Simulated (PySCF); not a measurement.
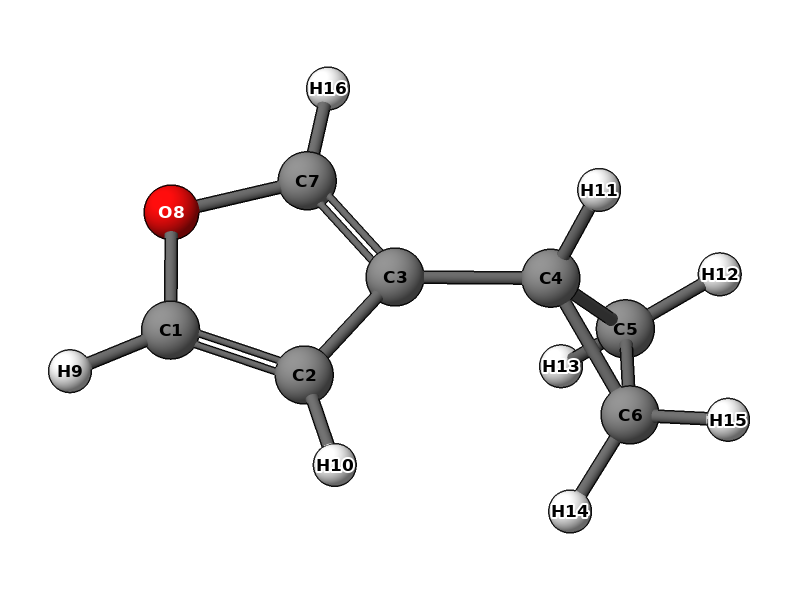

The questions are on isotropic NMR shieldings of the C atoms. Geometry: an image of a reaction path computed with GFN2-xTB, not a minimum. Method: GIAO PBE0/pcSseg-1 NMR shielding, non-relativistic, gas phase (PySCF 2.14.0).

List the isotropic NMR shieldings of the C atoms.

```csv
atom,σ (ppm)
C1,40.7
C2,68.9
C3,51.9
C4,179.0
C5,176.2
C6,181.7
C7,39.0
```

The PBE0/pcSseg-1 NMR shielding run behind this (16 atoms in its input) took 15 s of wall time on one thread of AMD EPYC 9R14, with a peak memory of 0.85 GiB. The host was shared, so the time is rough.
